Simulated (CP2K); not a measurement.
## Near-edge X-ray absorption of fluoromethane by TDDFT

Aim: the absorption lines of gas-phase fluoromethane (C K and F K edges), atom by atom, and how they depend on functional, basis and the core-level correction.

Main program and level: CP2K 2026.2; linear-response TDDFT with core-valence separation, all-electron GAPW.

## 1. The starting structure

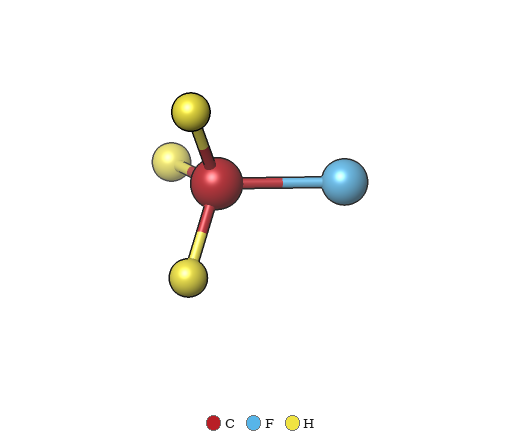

Start, viewed tilted; carbon red, fluorine blue, hydrogen yellow.

Bond lengths: C1–F2 1.357 Å, C1–H3 1.092 Å, C1–H4 1.092 Å, C1–H5 1.092 Å. Angles: F2–C1–H3 108.7°, F2–C1–H4 108.8°, F2–C1–H5 108.7°, H3–C1–H4 110.2°, H3–C1–H5 110.2°, H4–C1–H5 110.2°.

## 2. Geometry

The start structure is a rough guess, built from the bonding pattern.

Input file run.inp:

```
&GLOBAL
  PROJECT mol
  RUN_TYPE GEO_OPT
  PRINT_LEVEL LOW
&END GLOBAL
&MOTION
  &GEO_OPT
    OPTIMIZER BFGS
    MAX_ITER 60
    MAX_FORCE 6.0E-4
    MAX_DR 6.0E-3
    RMS_DR 3.0E-3
  &END GEO_OPT
&END MOTION
&FORCE_EVAL
  &DFT
    BASIS_SET_FILE_NAME BASIS_MOLOPT_UZH
    POTENTIAL_FILE_NAME POTENTIAL_UZH
    CHARGE 0
    &MGRID
      CUTOFF 320
      REL_CUTOFF 40
    &END MGRID
    &SCF
      EPS_SCF 1.0E-6
      MAX_SCF 60
    &END SCF
    &XC
      &XC_FUNCTIONAL PBE
      &END XC_FUNCTIONAL
    &END XC
  &END DFT
  &SUBSYS
    &CELL
      ABC 9 9 9
      PERIODIC XYZ
    &END CELL
    &TOPOLOGY
      &CENTER_COORDINATES
      &END CENTER_COORDINATES
    &END TOPOLOGY
    &COORD
      C    -0.059800    0.009000    0.006200
      F     1.274800   -0.191500   -0.133200
      H    -0.330000   -0.143200    1.053100
      H    -0.295000    1.030600   -0.298800
      H    -0.589900   -0.704900   -0.627400
    &END COORD
    &KIND C
      BASIS_SET TZV2P-MOLOPT-PBE-GTH-q4
      POTENTIAL GTH-PBE-q4
    &END KIND
    &KIND F
      BASIS_SET TZV2P-MOLOPT-PBE-GTH-q7
      POTENTIAL GTH-PBE-q7
    &END KIND
    &KIND H
      BASIS_SET TZV2P-MOLOPT-PBE-GTH-q1
      POTENTIAL GTH-PBE-q1
    &END KIND
  &END SUBSYS
&END FORCE_EVAL
```

Command:

```
$ OMP_NUM_THREADS=2 cp2k.psmp -i run.inp -o run.out
```

Numbers of over 12 decimals in the logs are rounded to 6 here.

The log of the run:

```text
 [... set-up and first SCF ...]
    12 DIIS/Diag.  0.66E-06    0.3     0.00000057       -31.7070227740 -1.81E-11
  *** SCF run converged in    12 steps ***
  Electronic density on regular grids:        -13.9999991346        0.0000008654
  Core density on regular grids:               13.9999999994       -0.0000000006
  Total charge density on r-space grids:        0.0000008647
  Total charge density g-space grids:           0.0000008647
  Overlap energy of the core charge distribution:               9.20044e-07
[...]
Total charge density on r-space grids:        0.0000020762
  Total charge density g-space grids:           0.0000020762
  Overlap energy of the core charge distribution:               7.68967e-07
  Self energy of the core charge distribution:                -81.903905
  Core Hamiltonian energy:                                     23.755074
  Hartree energy:                                              33.901764
  Exchange-correlation energy:                                 -7.462139
  Total energy:                                               -31.709206
 ENERGY| Total FORCE_EVAL ( QS ) energy [hartree]            -31.709206
```

It took 44 s on 2 threads of Arm Neoverse V1, shared host; peak memory 0.49 GiB.

The optimisation converged. Bond lengths (Å): C1–F2 1.410, C–H 1.098.

## 3. C K edge, PBEh(45%), aug-cc-pVTZ

One atom of each bonding pattern is excited: C1 (bonded to F and 3 H).

Input file run.inp:

```
&GLOBAL
  PROJECT mol
  RUN_TYPE ENERGY
  PRINT_LEVEL LOW
&END GLOBAL
&FORCE_EVAL
  &DFT
    BASIS_SET_FILE_NAME EMSL_BASIS_SETS
    POTENTIAL_FILE_NAME POTENTIAL
    AUTO_BASIS RI_XAS MEDIUM
    CHARGE 0
    &MGRID
      CUTOFF 300
      REL_CUTOFF 50
      NGRIDS 5
    &END MGRID
    &QS
      METHOD GAPW
    &END QS
    &POISSON
      PERIODIC NONE
      PSOLVER WAVELET
    &END POISSON
    &SCF
      SCF_GUESS ATOMIC
      EPS_SCF 1.0E-07
      MAX_SCF 60
    &END SCF
    &XC
      &XC_FUNCTIONAL
        &HYB_GGA_XC_PBEH
          _BETA 0.45
        &END HYB_GGA_XC_PBEH
      &END XC_FUNCTIONAL
      &HF
        FRACTION 0.45
        &MEMORY
          MAX_MEMORY 3000
        &END MEMORY
      &END HF
    &END XC
    &XAS_TDP
      &DONOR_STATES
        DEFINE_EXCITED BY_INDEX
        ATOM_LIST 1
        STATE_TYPES 1s
        N_SEARCH 2
        LOCALIZE
      &END DONOR_STATES
      TAMM_DANCOFF T
      N_EXCITED 30
      GRID C 150 200
      &KERNEL
        RI_REGION 3
        &XC_FUNCTIONAL
          &HYB_GGA_XC_PBEH
            _BETA 0.45
          &END HYB_GGA_XC_PBEH
        &END XC_FUNCTIONAL
        &EXACT_EXCHANGE
          FRACTION 0.45
        &END EXACT_EXCHANGE
      &END KERNEL
    &END XAS_TDP
    &LOCALIZE
    &END LOCALIZE
  &END DFT
  &SUBSYS
    &CELL
      ABC 10 10 10
      PERIODIC NONE
    &END CELL
    &TOPOLOGY
      &CENTER_COORDINATES
      &END CENTER_COORDINATES
    &END TOPOLOGY
    &COORD
      C    -0.070507    0.010030    0.008150
      F     1.315945   -0.193571   -0.145386
      H    -0.333530   -0.145299    1.063073
      H    -0.308805    1.038051   -0.297112
      H    -0.603103   -0.709211   -0.628725
    &END COORD
    &KIND C
      BASIS_SET aug-cc-pVTZ
      POTENTIAL ALL
    &END KIND
    &KIND F
      BASIS_SET aug-cc-pVTZ
      POTENTIAL ALL
    &END KIND
    &KIND H
      BASIS_SET aug-cc-pVTZ
      POTENTIAL ALL
    &END KIND
  &END SUBSYS
&END FORCE_EVAL
```

The log of the run:

```text
[banner, memory and clock lines left out]
 [... set-up lines ...]
 [... banner ...]
 TOTAL NUMBERS AND MAXIMUM NUMBERS
  Total number of            - Atomic kinds:                                   3
                             - Atoms:                                          5
                             - Shell sets:                                    53
                             - Shells:                                        55
                             - Primitive Cartesian functions:                 77
                             - Cartesian basis functions:                    185
                             - Spherical basis functions:                    161
  Maximum angular momentum of the orbital basis functions:                     3
 SCF PARAMETERS         Density guess:                                    ATOMIC
                        max_scf:                                              60
                        max_scf_history:                                       0
                        max_diis:                                              4
                        eps_scf:                                        1.00E-07
                        eps_scf_history:                                0.00E+00
                        eps_diis:                                       1.00E-01
                        eps_eigval:                                     1.00E-05
                        level_shift [a.u.]:                             0.000000
                        Mixing method:                           DIRECT_P_MIXING
                        No outer SCF
 Extrapolation method: initial_guess
 Number of electrons:                                                         18
 Number of occupied orbitals:                                                  9
 Number of molecular orbitals:                                                 9
 Number of orbital functions:                                                161
 Number of independent orbital functions:                                    161
 SCF WAVEFUNCTION OPTIMIZATION
  Step     Update method      Time    Convergence         Total energy    Change
     1 P_Mix/Diag. 0.40E+00    9.3     0.20326938      -139.7579925995 -1.40E+02
     2 P_Mix/Diag. 0.40E+00    1.5     0.14129059      -139.6636544408  9.43E-02
     3 P_Mix/Diag. 0.40E+00    1.4     0.09932725      -139.6405265253  2.31E-02
     4 DIIS/Diag.  0.10E-01    1.4     0.07510577      -139.6395106430  1.02E-03
     5 DIIS/Diag.  0.72E-02    1.4     0.01090456      -139.6570021578 -1.75E-02
     6 DIIS/Diag.  0.21E-01    1.5     0.01147650      -139.6564803849  5.22E-04
     7 DIIS/Diag.  0.77E-02    1.5     0.00604098      -139.6570204694 -5.40E-04
     8 DIIS/Diag.  0.63E-03    1.5     0.00030176      -139.6570905816 -7.01E-05
     9 DIIS/Diag.  0.37E-04    1.5     0.00002023      -139.6570908351 -2.53E-07
    10 DIIS/Diag.  0.22E-04    1.5     0.00000299      -139.6570908359 -8.32E-10
    11 DIIS/Diag.  0.13E-04    1.5     0.00000127      -139.6570908360 -5.44E-11
    12 DIIS/Diag.  0.91E-06    1.4     0.00000016      -139.6570908360 -3.02E-11
    13 DIIS/Diag.  0.92E-07    1.4     0.00000003      -139.6570908360 -3.98E-13
  *** SCF run converged in    13 steps ***
  Electronic density on regular grids:        -14.0863177071        3.9136822929
  Core density on regular grids:               18.0000000000       -0.0000000000
  Hard and soft densities (Lebedev):          -86.2716760698      -82.3579937311
  Total Rho_soft + Rho1_hard - Rho1_soft      -18.0000000457
  Total charge density (r-space):              -0.0000000457
  Total Rho_soft + Rho0_soft (g-space):        -0.0000000785
  Overlap energy of the core charge distribution:               2.11862e-06
  Self energy of the core charge distribution:               -137.907558
  Core Hamiltonian energy:                                    -10.555071
  Hartree energy:                                              37.380164
  Exchange-correlation energy:                                 -4.329713
  Hartree-Fock Exchange energy:                                -7.325107
  GAPW| Exc from hard and soft atomic rho1:                    -5.190610
  GAPW| local Eh = 1 center integrals:                        -11.729198
  Total energy:                                              -139.657091
  !===========================================================================!
  !                              XAS TDP                                      !
  !    Starting TDDFPT driven X-rays absorption spectroscopy calculations     !
  !===========================================================================!
  # Create and initialize the XAS_TDP environment
 LOCALIZE| The spread relative to a set of orbitals is computed
 LOCALIZE| Orbitals to be localized: Those with index between          1 and        2
 LOCALIZE| Spread defined by the Berry phase operator
 LOCALIZE| Optimal unitary transformation generated by Jacobi algorithm
  XAS_TDP| Reference calculation: Restricted Closed-Shell Kohn-Sham
  XAS_TDP| Tamm-Dancoff Approximation (TDA): On
  XAS_TDP| Transition Dipole Representation: VELOCITY
  XAS_TDP| EPS_PGF_XAS: 1.0E-05 (= EPS_PGF_ORB)
  XAS_TDP| EPS_FILTER: 1.0E-10
  XAS_TDP| Radial Grid(s) Info: Kind,  na,  nr
                                   C, 150, 200
  XAS_TDP| RI Region's Radius:  3.00 Ang
  XAS_TDP| XC Kernel Functional(s) used for the kernel:
 [... set-up lines ...]
  XAS_TDP| Exact Exchange Kernel: Yes
  EXACT_EXCHANGE| Scale: 0.450
  EXACT_EXCHANGE| Potential : Coulomb
  EXACT_EXCHANGE| EPS_SCREENING: 1.0E-08
  XAS_TDP| Overlap matrix occupation:  1.00
  # Localizing core orbitals for better identification
    Spread Functional     sum_in -w_i ln(|z_in|^2)    sum_in w_i(1-|z_in|^2)
                          sum_in w_i(1-|z_in|^2)/n
    Initial Spread (Berry) :                 0.1403379464        0.1401271658
                                             0.0700635829
    Localization by iterative Jacobi rotation
    Localization  for spin   1 converged in      1 iterations
    Spread Functional     sum_in -w_i ln(|z_in|^2)    sum_in w_i(1-|z_in|^2)
                          sum_in w_i(1-|z_in|^2)/n
    Total Spread (Berry) :                   0.1403379435        0.1401271629
                                             0.0700635814
  # Diagonalize localized MOs wrt the KS matrix in the subspace of each excited
    atom for better donor state identification.
  # Assign the relevant subset of the    2  lowest energy MOs to excited atoms
                    Associated    Associated        Distance to   MO spread (Ang^2)
  Spin  MO index    atom index     atom kind    MO center (Ang)   -w_i ln(|z_ij|^2)
     1         2             1             C          1.405E-04           2.758E-02
  # Integrating the xc kernel on the atomic grids ...
      Excited atom, natoms in RI_REGION:
                 1                    5
  # Computing the RI 3-center Coulomb integrals ...
  # Computing the RI 3-center Exchange integrals for batch    1(/   1) of 1 atoms of kind: C
  # Start of calculations for donor state of type 1s for atom   1 of kind C
    The following localized MO(s) have been associated with the donor state(s)
    based on the overlap with the components of a minimal STO basis:
                                             Spin   MO index     overlap(sum)
                                                1          2          1.00478
    The next best overlap for spin 1 is 0.00000 for MO with index    1
    Mulliken population analysis retricted to the associated MO(s) yields:
                                                  Spin  MO index     charge
                                                     1         2      1.006
    Calculations done:
    First singlet XAS excitation energy (eV):                284.364976
  !===========================================================================!
  !     End of TDDFPT driven X-rays absorption spectroscopy calculations      !
  !===========================================================================!
 ENERGY| Total FORCE_EVAL ( QS ) energy [hartree]           -139.657091
```

It took 34 s on 2 threads; peak memory 1.5 GiB; 59 s of CPU time.

161 basis functions. The leading line of an atom is its first one with 35 % of the strongest within 2.5 eV of its lowest line over the strength cut. The first lines with a strength over 0.0015, states within 0.01 eV together:

```tsv
atom	energy (eV)	states	strength, one atom
C1 (bonded to F and 3 H)	284.37	1	0.0509
	286.25	2	0.0550
	287.80	1	0.0155
	287.91	2	0.0187
	288.47	2	0.0202
	289.76	1	0.0044
	289.89	2	0.0023
```

On this uncorrected scale the thresholds (GW2X ionisation energy less its shift, from the run below) lie at C1 287.7 eV; lines above them are discretised continuum.

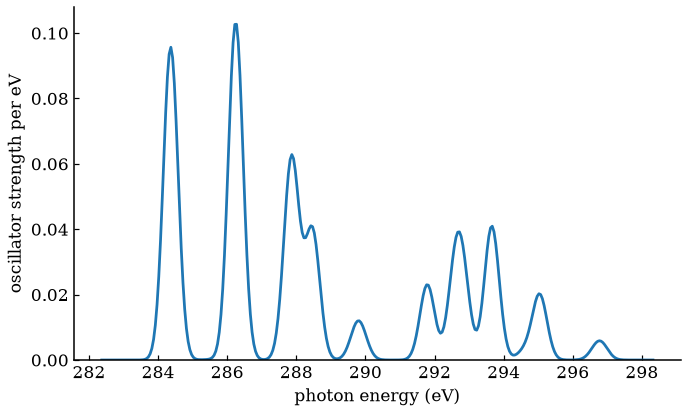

The C K spectrum of all atoms, Gaussian full width 0.5 eV.

## 4. GW2X correction, C K edge

Changed: GW2X switched on. The orbitals of the earlier run with this functional and basis are copied in, so most of the SCF is skipped.

run.inp, as its differences from that of step 3:

```diff
@@ -24,3 +24,3 @@
     &SCF
-      SCF_GUESS ATOMIC
+      SCF_GUESS RESTART
       EPS_SCF 1.0E-07
@@ -63,2 +63,4 @@
       &END KERNEL
+      &GW2X
+      &END GW2X
     &END XAS_TDP
```

The log of the run:

```text
 [... SCF ...]
 Total energy:                                              -139.657091
 [...]
  # Start of calculations for donor state of type 1s for atom   1 of kind C
    The following localized MO(s) have been associated with the donor state(s)
    based on the overlap with the components of a minimal STO basis:
                                             Spin   MO index     overlap(sum)
                                                1          2          1.00478
    The next best overlap for spin 1 is 0.00000 for MO with index    1
    Mulliken population analysis retricted to the associated MO(s) yields:
                                                  Spin  MO index     charge
                                                     1         2      1.006
    - GW2X correction for donor MO with spin  1 and MO index    2:
                             iteration                convergence (eV)
                                     1                       11.867778
                                     2                        1.327116
                                     3                        0.012696
                                     4                       -0.000017
      Final GW2X shift for this donor MO (eV):   5.859316
    Calculations done:
    First singlet XAS excitation energy (eV):                290.224291
    Ionization potentials for XPS (GW2X):                    293.583718
  !===========================================================================!
  !     End of TDDFPT driven X-rays absorption spectroscopy calculations      !
  !===========================================================================!
 ENERGY| Total FORCE_EVAL ( QS ) energy [hartree]           -139.089676
```

Wall time 18 s (2 threads); peak memory 1.5 GiB; 29 s of CPU time.

The closing ENERGY line (-139.090 Ha) differs from the SCF total energy (-139.657 Ha); it is printed after the GW2X step and isn't used here.

Against PBEh(45%) in aug-cc-pVTZ, the leading line moves by +5.85 eV, to 290.22 eV.

```tsv
atom	GW2X shift (eV)	core ionisation energy (eV)	leading line (eV)	term value (eV)
C1	5.86	293.58	290.22	3.36
```

## 5. F K edge, PBEh(45%), aug-cc-pVTZ

One atom of each bonding pattern is excited: F2 (bonded to C).

run.inp, as its differences from that of step 4:

```diff
@@ -44,3 +44,3 @@
         DEFINE_EXCITED BY_INDEX
-        ATOM_LIST 1
+        ATOM_LIST 2
         STATE_TYPES 1s
@@ -51,3 +51,3 @@
       N_EXCITED 30
-      GRID C 150 200
+      GRID F 150 200
       &KERNEL
@@ -63,4 +63,2 @@
       &END KERNEL
-      &GW2X
-      &END GW2X
     &END XAS_TDP
```

The log of the run:

```text
 [... SCF ...]
 Total energy:                                              -139.657091
 [...]
  # Start of calculations for donor state of type 1s for atom   2 of kind F
    The following localized MO(s) have been associated with the donor state(s)
    based on the overlap with the components of a minimal STO basis:
                                             Spin   MO index     overlap(sum)
                                                1          1          0.99901
    The next best overlap for spin 1 is 0.00000 for MO with index    1
    Mulliken population analysis retricted to the associated MO(s) yields:
                                                  Spin  MO index     charge
                                                     1         1      0.999
    Calculations done:
    First singlet XAS excitation energy (eV):                681.740577
  !===========================================================================!
  !     End of TDDFPT driven X-rays absorption spectroscopy calculations      !
  !===========================================================================!
 ENERGY| Total FORCE_EVAL ( QS ) energy [hartree]           -139.657091
```

The job ended after 16 s (2 threads; peak memory 1.4 GiB).

161 basis functions. The leading line of an atom is its first one with 35 % of the strongest within 2.5 eV of its lowest line over the strength cut. The first lines with a strength over 0.0015, states within 0.01 eV together:

```tsv
atom	energy (eV)	states	strength, one atom
F2 (bonded to C)	681.74	1	0.0305
	683.06	1	0.0022
	684.75	1	0.0108
	685.51	2	0.0079
	686.74	2	0.0132
	689.36	1	0.0027
	689.80	1	0.0074
```

On this uncorrected scale the thresholds (GW2X ionisation energy less its shift, from the run below) lie at F2 684.8 eV; lines above them are discretised continuum.

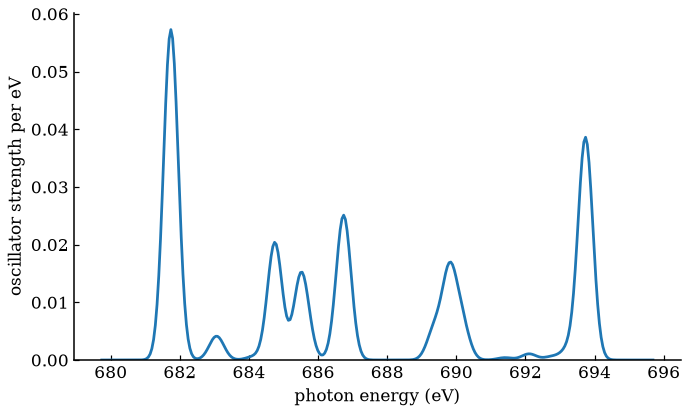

The F K spectrum of all atoms, Gaussian full width 0.5 eV.

## 6. GW2X correction, F K edge

Changed: GW2X switched on. The orbitals of the earlier run with this functional and basis are copied in, so most of the SCF is skipped.

run.inp, as its differences from that of step 5:

```diff
@@ -63,2 +63,4 @@
       &END KERNEL
+      &GW2X
+      &END GW2X
     &END XAS_TDP
```

The log of the run:

```text
 [... SCF ...]
 Total energy:                                              -139.657091
 [...]
  # Start of calculations for donor state of type 1s for atom   2 of kind F
    The following localized MO(s) have been associated with the donor state(s)
    based on the overlap with the components of a minimal STO basis:
                                             Spin   MO index     overlap(sum)
                                                1          1          0.99901
[...]
4                        0.000033
      Final GW2X shift for this donor MO (eV):   4.380088
    Calculations done:
    First singlet XAS excitation energy (eV):                686.120665
    Ionization potentials for XPS (GW2X):                    689.201427
  !===========================================================================!
  !     End of TDDFPT driven X-rays absorption spectroscopy calculations      !
  !===========================================================================!
 ENERGY| Total FORCE_EVAL ( QS ) energy [hartree]           -139.089676
```

Wall time 17 s (2 threads); peak memory 1.5 GiB; 28 s of CPU time.

The closing ENERGY line (-139.090 Ha) differs from the SCF total energy (-139.657 Ha); it is printed after the GW2X step and isn't used here.

Against PBEh(45%) in aug-cc-pVTZ, the leading line moves by +4.38 eV, to 686.12 eV.

```tsv
atom	GW2X shift (eV)	core ionisation energy (eV)	leading line (eV)	term value (eV)
F2	4.38	689.20	686.12	3.08
```

(Part 1 of 2 ends here.)

[Banner, clock and machine lines of the logs are left out without a mark of their own.]

[Logs are printed without paths, hosts, clocks, repeated set-up lines and the standing remarks that a program may print on its own settings, such as how far it seeks lower states.]

[Hosts, paths, dates, database ids (printed as entryN), source tags and the programs' standing remarks are cut or masked in the printed files.]
